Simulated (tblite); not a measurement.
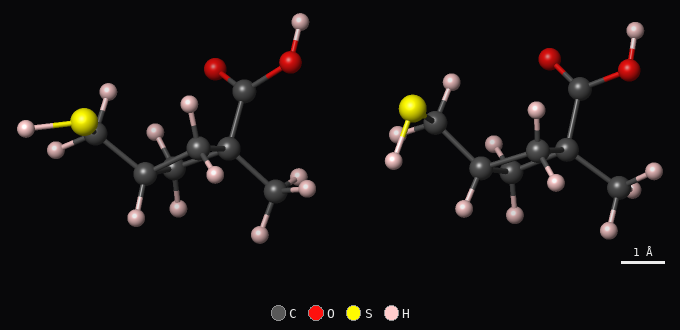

Two geometries of C₇H₁₂O₂S, drawn at one scale. One is the start of a relaxation, the other its converged end. Style: ball-and-stick. Shown at a tilt.

Computed with tblite, GFN2-xTB geometry optimisation, gas phase. 

Which geometry has the lower energy?

Answer. The right one is the relaxed one. An H atom moves most after the best rigid fit: 1.02 Å. Largest moves by element: H 1.02 Å, S 0.44 Å, O 0.38 Å, C 0.27 Å. Near-neighbour distances that change, for instance: H–S 1.408 → 1.332 Å, C–O 1.402 → 1.338 Å, C–C 1.489 → 1.551 Å, H–O 1.029 → 0.970 Å. Bond angles that change, for instance: C–S–H 109.8° → 96.1°, C–O–H 119.2° → 110.1°, C–C–O 120.6° → 112.5°. Among other motions, torsion angles change about C–S by about 70°, C–C by about 25°. The energy falls by 27.7 kcal/mol in 125 geometry steps. The run took 1.1 s on 1 thread of Arm Neoverse V1, with other jobs on the host.
